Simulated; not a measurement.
## Geometry relaxation of CH$_{5}$BrFNOSi

The run: geometry relaxation of CH$_{5}$BrFNOSi, SMILES N[Si](O)(Br)CF. Method and program: RKS BHLYP/def2-SVP.

It belongs to a series of runs on one base structure; here: end point A relaxed. Figures and captions count atoms from 1; the log counts them from 0 in places.

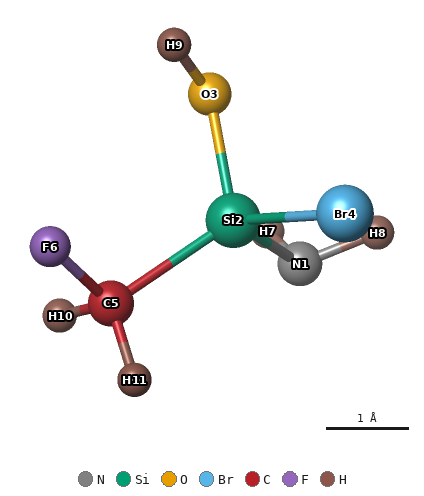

**Figure 1.** The starting structure (ball-and-stick view, seen at a tilt; atoms are numbered from 1 in the order of the input).

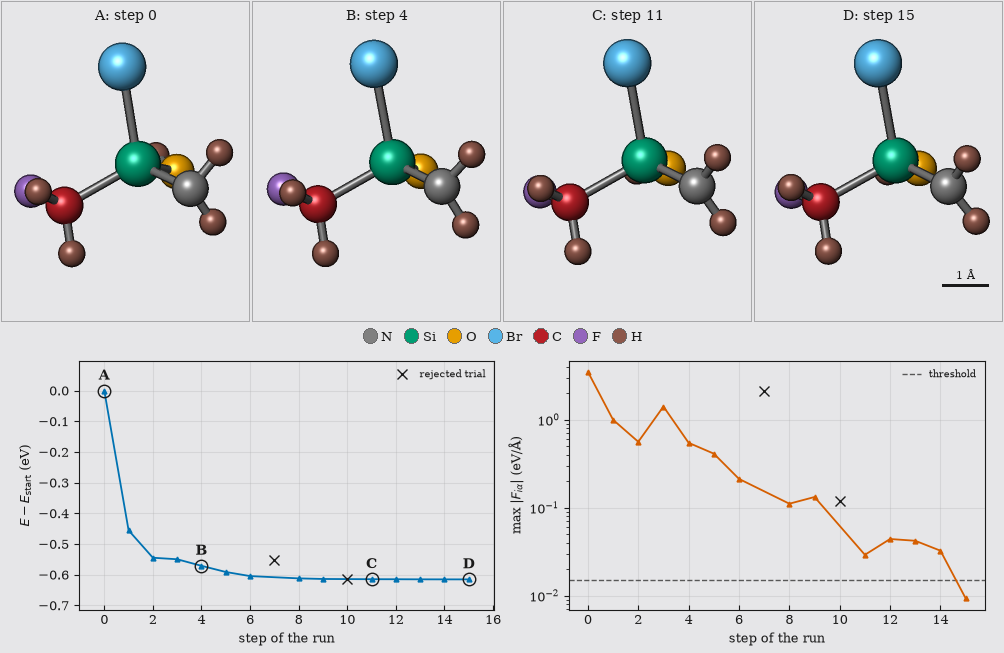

**Figure 2.** Frames of the relaxation (ball-and-stick view, seen at a tilt) above the curves, on which the letters mark them (the first geometry is step 0 here and step 1 in the log).

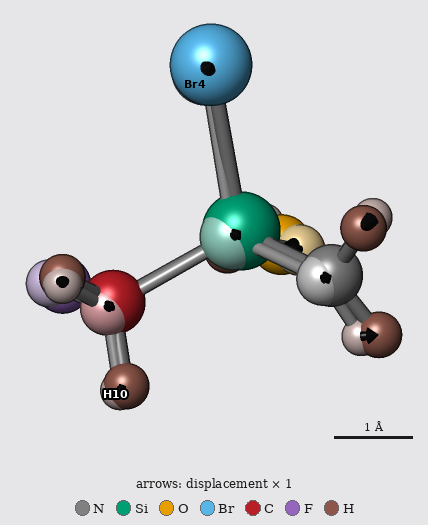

**Figure 3.** Start (faint) and end (solid) with the displacements as black arrows, at true length (ball-and-stick view, seen at a tilt). The two geometries are laid on each other by the best rigid fit. H9 moves most after the best rigid fit: 0.59 Å. By element the largest moves are H 0.59 Å, O 0.34 Å, F 0.23 Å, Br 0.22 Å, Si 0.15 Å, N 0.14 Å. Among the contacts that change: O3–H9 1.033 → 0.957 Å, Si2–Br4 2.180 → 2.234 Å, N1–H7 0.966 → 1.007 Å, C5–H10 1.070 → 1.096 Å. Among the angles that change: Si2–N1–H8 104.3° → 121.1°, N1–Si2–O3 99.2° → 110.8°, O3–Si2–C5 116.0° → 104.8°. After 15 geometry steps the energy has fallen by 0.615 eV. Largest force component: 3.5 eV/Å at the start, 0.0094 eV/Å at the end. The line search rejected the trial steps at points 7, 10 (counted from 0) and went back. (Atoms are counted from 1 in the order of the input.)

The input and output of the run follow.

## Input file
```yaml
crystal:
  periodic: [false, false, false]
  atoms:
    - { symbol: "N", position_ang: [-1.4348, -1.0157, -0.1879] }
    - { symbol: Si, position_ang: [-0.259, 0.1111, 0.2409] }
    - { symbol: O, position_ang: [0.3418, -0.6309, 1.564] }
    - { symbol: Br, position_ang: [-1.1957, 1.9553, 0.9284] }
    - { symbol: C, position_ang: [0.9621, 0.4868, -1.1089] }
    - { symbol: F, position_ang: [2.0291, 1.1694, -0.5569] }
    - { symbol: H, position_ang: [-1.1034, -1.908, -0.0248] }
    - { symbol: H, position_ang: [-2.2025, -0.8401, 0.4642] }
    - { symbol: H, position_ang: [1.0527, -0.0998, 2.0926] }
    - { symbol: H, position_ang: [1.3476, -0.4143, -1.537] }
    - { symbol: H, position_ang: [0.5273, 1.1292, -1.8538] }
basis:
  gaussian: { orbitals: def2-SVP }
hamiltonian:
  xc: { name: BHLYP }
relax:
  f_tol: 0.015
  max_steps: 40
```

Command:
```bash
dft run input.yaml --threads 2 --pin off --max-ram 3072MiB --backend cpu --events-out ev --progress --plain --runs-dir out
```

## Log
```
The last accepted step is kept in [file] (removed where the run ends without a failure and the disk answers)
Engine: dft, x86_64-unknown-linux-gnu
Functional definition: BHLYP
  parameter a = 0.5
  exchange = (1 - a)*b88_x + a*exact_x
  correlation = lyp_c
1370 factors; integrals over basis functions are off by at most 3.4e-4 eV
mean field evaluation 1: about -85271.7500 eV, gradient 6.0e1 eV
mean field evaluation 2: about -85271.2494 eV, gradient 6.3e1 eV
mean field evaluation 4: about -85278.5072 eV, gradient 2.2e0 eV
mean field evaluation 8: about -85278.5602 eV, gradient 1.4e-1 eV
mean field evaluation 16: about -85278.5602 eV, gradient 5.8e-5 eV
mean field -85278.56018760 eV, -3133.9292830101 hartree, gradient 5.8e-5 eV, S^2 0.000000; 0 other end points of the search recorded, 0 dependent functions left out
the calculation of the forces begins
reference -85278.56035801 eV, -3133.9292892725 hartree; 42, 42 occupied and 89, 89 virtual orbitals, 1370 factors
relax step   1: F+E_penalty+E_count = -85278.56018760 eV  Δ(F+E_penalty+E_count) = +0.000e0 eV  max|allowed force component| = 3.515e0 eV/Å  Δτ_max = 0.0000 Å  (27 SCF iters, accepted)
these checks for a lower state are left out or cut short: starts, cluster_reference, orbital_swaps, neighbouring_geometries, increment
1370 factors; integrals over basis functions are off by at most 4.3e-4 eV
mean field -85279.01530199 eV, -3133.9460081553 hartree, gradient 9.3e-6 eV, S^2 0.000000; 0 other end points of the search recorded, 0 dependent functions left out
[... from here on the field's lines of each further geometry are left out, up to the last ...]
relax step   2: F+E_penalty+E_count = -85279.01530199 eV  Δ(F+E_penalty+E_count) = -4.551e-1 eV  max|allowed force component| = 1.001e0 eV/Å  Δτ_max = 0.1284 Å  (30 SCF iters, accepted)
relax step   3: F+E_penalty+E_count = -85279.10457330 eV  Δ(F+E_penalty+E_count) = -8.927e-2 eV  max|allowed force component| = 5.631e-1 eV/Å  Δτ_max = 0.1188 Å  (30 SCF iters, accepted)
relax step   4: F+E_penalty+E_count = -85279.10954461 eV  Δ(F+E_penalty+E_count) = -4.971e-3 eV  max|allowed force component| = 1.416e0 eV/Å  Δτ_max = 0.2000 Å  (29 SCF iters, accepted)
relax step   5: F+E_penalty+E_count = -85279.13092950 eV  Δ(F+E_penalty+E_count) = -2.138e-2 eV  max|allowed force component| = 5.480e-1 eV/Å  Δτ_max = 0.1317 Å  (30 SCF iters, accepted)
relax step   6: F+E_penalty+E_count = -85279.15102092 eV  Δ(F+E_penalty+E_count) = -2.009e-2 eV  max|allowed force component| = 4.126e-1 eV/Å  Δτ_max = 0.2000 Å  (30 SCF iters, accepted)
relax step   7: F+E_penalty+E_count = -85279.16436043 eV  Δ(F+E_penalty+E_count) = -1.334e-2 eV  max|allowed force component| = 2.131e-1 eV/Å  Δτ_max = 0.0756 Å  (30 SCF iters, accepted)
relax step   8: F+E_penalty+E_count = -85279.11212542 eV  Δ(F+E_penalty+E_count) = +5.224e-2 eV  max|allowed force component| = 2.109e0 eV/Å  Δτ_max = 0.1361 Å  (30 SCF iters, rejected (line search))
relax step   9: F+E_penalty+E_count = -85279.17187089 eV  Δ(F+E_penalty+E_count) = -7.510e-3 eV  max|allowed force component| = 1.113e-1 eV/Å  Δτ_max = 0.0680 Å  (30 SCF iters, accepted)
relax step  10: F+E_penalty+E_count = -85279.17380436 eV  Δ(F+E_penalty+E_count) = -1.933e-3 eV  max|allowed force component| = 1.326e-1 eV/Å  Δτ_max = 0.0442 Å  (31 SCF iters, accepted)
relax step  11: F+E_penalty+E_count = -85279.17365465 eV  Δ(F+E_penalty+E_count) = +1.497e-4 eV  max|allowed force component| = 1.187e-1 eV/Å  Δτ_max = 0.0296 Å  (31 SCF iters, rejected (line search))
relax step  12: F+E_penalty+E_count = -85279.17456624 eV  Δ(F+E_penalty+E_count) = -7.619e-4 eV  max|allowed force component| = 2.920e-2 eV/Å  Δτ_max = 0.0144 Å  (31 SCF iters, accepted)
relax step  13: F+E_penalty+E_count = -85279.17467496 eV  Δ(F+E_penalty+E_count) = -1.087e-4 eV  max|allowed force component| = 4.417e-2 eV/Å  Δτ_max = 0.0157 Å  (24 SCF iters, accepted)
relax step  14: F+E_penalty+E_count = -85279.17497470 eV  Δ(F+E_penalty+E_count) = -2.997e-4 eV  max|allowed force component| = 4.217e-2 eV/Å  Δτ_max = 0.0219 Å  (31 SCF iters, accepted)
relax step  15: F+E_penalty+E_count = -85279.17509601 eV  Δ(F+E_penalty+E_count) = -1.213e-4 eV  max|allowed force component| = 3.253e-2 eV/Å  Δτ_max = 0.0176 Å  (24 SCF iters, accepted)
the calculation of the forces begins
reference -85279.17532253 eV, -3133.9518888018 hartree; 42, 42 occupied and 89, 89 virtual orbitals, 1370 factors
relax step  16: F+E_penalty+E_count = -85279.17515262 eV  Δ(F+E_penalty+E_count) = -5.661e-5 eV  max|allowed force component| = 9.362e-3 eV/Å  Δτ_max = 0.0162 Å  (24 SCF iters, accepted)
1370 factors; integrals over basis functions are off by at most 4.4e-4 eV
mean field evaluation 128: about -85279.1746 eV, gradient 5.2e-1 eV
mean field -85279.17515262 eV, -3133.9518825576 hartree, gradient 1.4e-5 eV, S^2 0.000000; 1 other end points of the search recorded, 0 dependent functions left out
the calculation of the forces begins
reference -85279.17532253 eV, -3133.9518888018 hartree; 42, 42 occupied and 89, 89 virtual orbitals, 1370 factors
Total energy: -85279.17532253 eV, -3133.9518888018 hartree
Atom 0 at    -1.460589    -1.057217    -0.057524 Å, force    -0.006983    -0.006732     0.001010 eV/Å
Atom 1 at    -0.297421     0.096394     0.381820 Å, force     0.001776     0.003686    -0.001940 eV/Å
Atom 2 at     0.607407    -0.438362     1.642793 Å, force    -0.002639    -0.003963     0.002783 eV/Å
Atom 3 at    -1.404896     1.975382     0.863490 Å, force    -0.000854    -0.000654     0.000081 eV/Å
Atom 4 at     0.951771     0.495183    -0.971402 Å, force     0.004506     0.001331     0.000145 eV/Å
Atom 5 at     2.070283     1.039702    -0.360972 Å, force    -0.003726    -0.001306    -0.002376 eV/Å
Atom 6 at    -1.277166    -2.040949     0.056050 Å, force    -0.003908     0.009362    -0.000662 eV/Å
Atom 7 at    -2.442500    -0.844147    -0.022481 Å, force     0.007473    -0.003851    -0.000842 eV/Å
Atom 8 at     1.484218    -0.060653     1.702493 Å, force     0.004530     0.001932    -0.000141 eV/Å
Atom 9 at     1.255326    -0.420633    -1.492389 Å, force    -0.000335     0.001276     0.001192 eV/Å
Atom 10 at     0.578768     1.198302    -1.721077 Å, force     0.000160    -0.001082     0.000751 eV/Å
Dipole moment:    -0.108723    -0.450718    -0.295181 e Å
```

## Trajectory as extended XYZ (Å, eV, eV/Å), 10 of the 16 frames kept, from step=1 to step=16
```
11
Properties=species:S:1:pos:R:3:forces:R:3 step=1 energy=-85278.56019
N    -1.4348   -1.0157   -0.1879   -2.0609   2.1945  -0.5769
Si   -0.2590    0.1111    0.2409    0.1247  -0.4019   0.2172
O     0.3418   -0.6309    1.5640    3.5151   1.8873   2.3834
Br   -1.1957    1.9553    0.9284   -0.3618   0.8540   0.0435
C     0.9621    0.4868   -1.1089    0.3456   0.6701   0.9405
F     2.0291    1.1694   -0.5569    0.1708   0.0973   0.1609
H    -1.1034   -1.9080   -0.0248    0.6402  -2.3976   0.2735
H    -2.2025   -0.8401    0.4642    0.0052  -0.4241  -0.5673
H     1.0527   -0.0998    2.0926   -2.2017  -1.8256  -1.5895
H     1.3476   -0.4143   -1.5370    0.1534  -0.7651  -0.6161
H     0.5273    1.1292   -1.8538   -0.3307   0.1111  -0.6691
11
Properties=species:S:1:pos:R:3:forces:R:3 step=3 energy=-85279.10457
N    -1.4887   -0.9897   -0.1971    0.1259  -0.1648   0.5631
Si   -0.2542    0.0844    0.3332   -0.0820  -0.2167   0.2750
O     0.5423   -0.5584    1.6355   -0.4380   0.0013  -0.5009
Br   -1.2321    2.0034    0.9258    0.0070  -0.0386  -0.0240
C     0.9668    0.4758   -1.0379    0.0617   0.0609  -0.0546
F     2.0156    1.2068   -0.5101   -0.1063  -0.0956  -0.0432
H    -1.2214   -1.9715   -0.1371   -0.1437   0.3038  -0.1568
H    -2.3635   -0.8739    0.3098    0.2024  -0.0331  -0.3157
H     1.2399   -0.0479    2.0246    0.3408   0.1794   0.1692
H     1.3687   -0.4414   -1.4878   -0.0145   0.0322   0.0405
H     0.4920    1.0553   -1.8381    0.0468  -0.0287   0.0473
11
Properties=species:S:1:pos:R:3:forces:R:3 step=4 energy=-85279.10954
N    -1.4542   -1.0075   -0.1073   -0.8075  -0.5933   0.0159
Si   -0.2767    0.0691    0.4124    0.2572   1.1881  -1.4161
O     0.5782   -0.4744    1.6543    0.8066  -0.4771   1.1802
Br   -1.2851    1.9996    0.9275   -0.0793  -0.0838   0.0229
C     0.9560    0.4708   -0.9904   -0.4815  -0.3002   0.2121
F     2.0186    1.1831   -0.4874    0.1284   0.0796   0.1202
H    -1.2640   -1.9976   -0.2033   -0.0030   0.2566   0.0273
H    -2.4215   -0.8442    0.1446    0.2601  -0.0584  -0.1223
H     1.3920   -0.0324    1.8958   -0.1085  -0.0615  -0.0535
H     1.3360   -0.4625   -1.4267    0.0168   0.0157  -0.0038
H     0.4860    1.0391   -1.7988    0.0106   0.0343   0.0169
11
Properties=species:S:1:pos:R:3:forces:R:3 step=6 energy=-85279.15102
N    -1.4530   -1.0284   -0.0568    0.0125   0.0241  -0.1207
Si   -0.2579    0.0915    0.3893   -0.2773  -0.2410   0.4126
O     0.5758   -0.4506    1.7046    0.1760   0.1703  -0.2566
Br   -1.3213    1.9930    0.8734   -0.0216   0.0301  -0.0138
C     0.9570    0.4630   -0.9867   -0.0718   0.0198   0.1516
F     2.0517    1.1109   -0.4480    0.0218  -0.0579  -0.0716
H    -1.2417   -2.0090   -0.1606   -0.0799   0.0799   0.0534
H    -2.4344   -0.8444    0.0763    0.1290  -0.0442  -0.0060
H     1.4281   -0.0365    1.8455   -0.0662  -0.0676   0.0438
H     1.2836   -0.4523   -1.4910    0.0919  -0.0019  -0.0088
H     0.4773    1.1059   -1.7252    0.0856   0.0883  -0.1840
11
Properties=species:S:1:pos:R:3:forces:R:3 step=8 energy=-85279.11212 accepted=F
N    -1.4659   -1.0366   -0.0981    1.4413  -2.1091   0.2306
Si   -0.2995    0.0951    0.3874    0.1179   0.1135  -0.1731
O     0.6120   -0.4468    1.6371   -0.0781  -0.0734   0.1217
Br   -1.4006    1.9735    0.8781   -0.0118   0.0175   0.0319
C     0.9448    0.4902   -0.9666    0.1016   0.1343  -0.1714
F     2.0660    1.0517   -0.3762   -0.0340   0.0338   0.0670
H    -1.2779   -2.0628    0.0396   -0.3397   1.8173  -0.2618
H    -2.4209   -0.8259    0.0034   -1.1793   0.2024   0.1041
H     1.4761   -0.0470    1.7219    0.0337   0.0073  -0.0211
H     1.2637   -0.4276   -1.4729   -0.0684  -0.0535  -0.0275
H     0.5673    1.1792   -1.7329    0.0168  -0.0902   0.0996
11
Properties=species:S:1:pos:R:3:forces:R:3 step=9 energy=-85279.17187
N    -1.4616   -1.0374   -0.0708   -0.0738   0.1113   0.0136
Si   -0.2877    0.0980    0.3899   -0.0302  -0.0669   0.0846
O     0.6020   -0.4292    1.6674    0.0408   0.0062  -0.0483
Br   -1.3841    1.9809    0.8742   -0.0063   0.0010  -0.0063
C     0.9522    0.4769   -0.9698   -0.0519   0.0319   0.0027
F     2.0512    1.0817   -0.3874    0.0523   0.0034  -0.0026
H    -1.2670   -2.0234   -0.0624    0.0219  -0.0865   0.0162
H    -2.4424   -0.8404    0.0394    0.0524  -0.0121  -0.0065
H     1.4822   -0.0596    1.7395   -0.0588  -0.0020  -0.0021
H     1.2815   -0.4439   -1.4648    0.0122  -0.0101  -0.0031
H     0.5390    1.1393   -1.7345    0.0414   0.0238  -0.0482
11
Properties=species:S:1:pos:R:3:forces:R:3 step=11 energy=-85279.17366 accepted=F
N    -1.4668   -1.0467   -0.0585    0.0088  -0.0940  -0.0209
Si   -0.2984    0.0969    0.3854    0.0866   0.1187  -0.0694
O     0.6036   -0.4349    1.6490   -0.0909  -0.0820   0.0051
Br   -1.3924    1.9817    0.8726   -0.0128  -0.0080  -0.0032
C     0.9545    0.4918   -0.9731   -0.1128  -0.0502   0.0690
F     2.0618    1.0629   -0.3694    0.0041   0.0027  -0.0065
H    -1.2702   -2.0327    0.0013    0.0090   0.0057   0.0034
H    -2.4498   -0.8532    0.0119   -0.0328   0.0491   0.0042
H     1.4806   -0.0639    1.7133    0.1052   0.0591   0.0063
H     1.2713   -0.4316   -1.4726    0.0125   0.0080  -0.0163
H     0.5709    1.1727   -1.7391    0.0231  -0.0091   0.0282
11
Properties=species:S:1:pos:R:3:forces:R:3 step=13 energy=-85279.17468
N    -1.4640   -1.0479   -0.0628   -0.0024  -0.0114   0.0022
Si   -0.2949    0.0968    0.3842   -0.0295   0.0380   0.0046
O     0.6090   -0.4357    1.6471   -0.0174  -0.0060   0.0046
Br   -1.4073    1.9756    0.8707    0.0374  -0.0442  -0.0129
C     0.9532    0.4883   -0.9712   -0.0029   0.0149  -0.0062
F     2.0659    1.0513   -0.3681    0.0009  -0.0022   0.0017
H    -1.2741   -2.0347    0.0010    0.0059  -0.0001   0.0047
H    -2.4452   -0.8430    0.0155    0.0025   0.0052  -0.0029
H     1.4828   -0.0529    1.7154    0.0091   0.0073  -0.0033
H     1.2660   -0.4318   -1.4794   -0.0061   0.0012   0.0015
H     0.5739    1.1769   -1.7314    0.0025  -0.0028   0.0060
11
Properties=species:S:1:pos:R:3:forces:R:3 step=14 energy=-85279.17498
N    -1.4626   -1.0527   -0.0600   -0.0038  -0.0273  -0.0034
Si   -0.2966    0.0960    0.3828    0.0047   0.0422  -0.0012
O     0.6069   -0.4366    1.6457    0.0302   0.0033   0.0069
Br   -1.4004    1.9777    0.8681    0.0049  -0.0213  -0.0067
C     0.9519    0.4917   -0.9722   -0.0112  -0.0106   0.0102
F     2.0676    1.0445   -0.3649    0.0034   0.0011  -0.0030
H    -1.2733   -2.0385    0.0226   -0.0008   0.0145   0.0028
H    -2.4446   -0.8465   -0.0008   -0.0030   0.0065  -0.0007
H     1.4814   -0.0533    1.7130   -0.0287  -0.0113  -0.0070
H     1.2589   -0.4270   -1.4863    0.0026   0.0055  -0.0028
H     0.5760    1.1878   -1.7272    0.0018  -0.0025   0.0049
11
Properties=species:S:1:pos:R:3:forces:R:3 step=16 energy=-85279.17515
N    -1.4606   -1.0572   -0.0575   -0.0070  -0.0067   0.0010
Si   -0.2974    0.0964    0.3818    0.0018   0.0037  -0.0019
O     0.6074   -0.4384    1.6428   -0.0026  -0.0040   0.0028
Br   -1.4049    1.9754    0.8635   -0.0009  -0.0007   0.0001
C     0.9518    0.4952   -0.9714    0.0045   0.0013   0.0001
F     2.0703    1.0397   -0.3610   -0.0037  -0.0013  -0.0024
H    -1.2772   -2.0409    0.0561   -0.0039   0.0094  -0.0007
H    -2.4425   -0.8441   -0.0225    0.0075  -0.0039  -0.0008
H     1.4842   -0.0607    1.7025    0.0045   0.0019  -0.0001
H     1.2553   -0.4206   -1.4924   -0.0003   0.0013   0.0012
H     0.5788    1.1983   -1.7211    0.0002  -0.0011   0.0008
```

## Key numbers

```json
{"quantity": "outcome", "value": "converged"}
{"quantity": "total energy", "value": "−85279.1753 eV"}
{"quantity": "mean-field energy", "value": "−85279.1753 eV"}
{"quantity": "largest force (length of the vector) at the end", "value": "0.010 eV/Å"}
{"quantity": "hardware", "value": "2 threads of AMD EPYC (Zen 3), 24 GiB of memory available, shared host"}
{"quantity": "wall time", "value": "76 s (CPU time 2.4 min)"}
{"quantity": "peak memory", "value": "0.4 GiB"}
```
